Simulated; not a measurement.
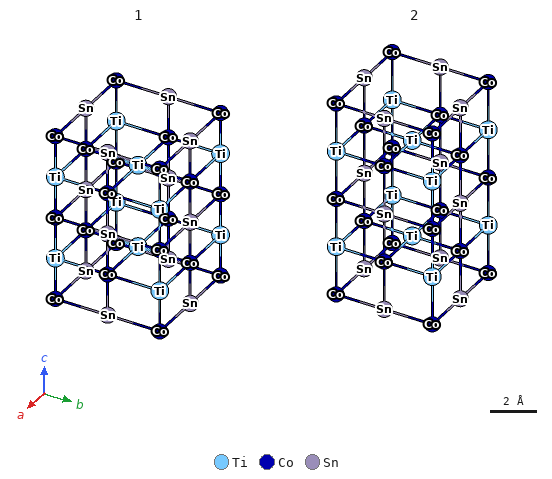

Two geometries of a crystal of Ti$_{2}$Co$_{3}$Sn$_{2}$ (a generated structure, set up in P4/mmm) (coarse preliminary run), drawn at one scale. One is the start of a relaxation, the other its converged end. Style: ball-and-stick. Shown: the cell of the calculation, repeated 1 × 1 × 2 with one cell outlined, from a free direction.

The calculation used DFT PBE, scalar-relativistic, plane waves, PAW. Set-up: plane-wave cutoff 420 eV; k-point mesh 4 × 4 × 4; occupations gaussian; smearing width 0.1 eV; collinear spin; cell and atoms relaxed; force threshold 0.04 eV/Å; at most 70 steps.

> Which of the two is the end point?

Structure 2 is the relaxed one. The atoms keep their places relative to the cell (all moves are under 0.005 Å). The volume changes by −0.6 %, with a = b 5.360 → 4.933 Å (−8.0 %), c 4.269 → 5.013 Å (+17.4 %). Some distances before and after: Co–Ti 2.135 → 2.506 Å, Co–Sn 2.135 → 2.506 Å, Co–Ti 2.680 → 2.466 Å, Co–Sn 2.680 → 2.466 Å. The space group stays P4/mmm (No. 123). Over 7 accepted moves (9 points after the start) the energy falls by 589 meV per atom. All forces vanish by symmetry, so only the cell relaxes. Pressure: 15.11 GPa at the start and 0.00 GPa at the end. The SCF was repeated twice at an unchanged geometry on a basis and grid sized afresh for the cell, which shifted the energy by 10.4 meV per atom at most. The program noted that the starting moments weren't kept. The run may lie on a higher electronic state than the lowest, so the end point isn't shown to be the ground-state structure. The run took 3 min on 4 threads of Intel(R) Xeon(R) Platinum 8259CL CPU @ 2.50GHz (Skylake/Cascade Lake) (shared host), peak memory 1.3 GiB.
